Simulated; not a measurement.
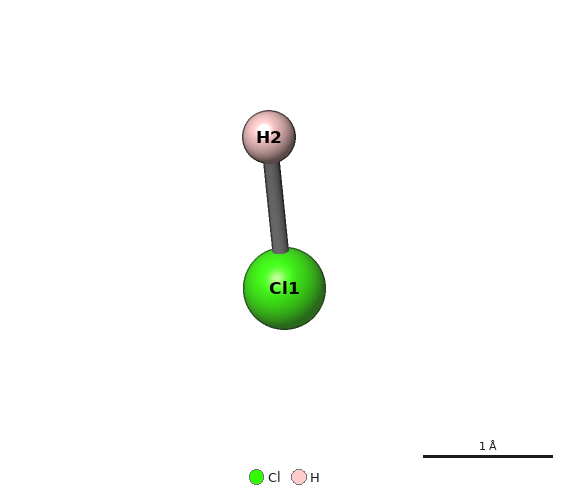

The atoms are numbered. The geometry was computed by an optimisation with PBE0-D4/def2-TZVP.

Give the bond lengths.

```csv
bond,length (Å)
Cl1–H2,1.279
```

Time and hardware: the PBE0-D4/def2-TZVP relaxation behind this (2 atoms in its input) needed 1.7 s (wall time) on 8 threads of Intel Xeon at 2.5 GHz. The host was shared, and the program was a development build.
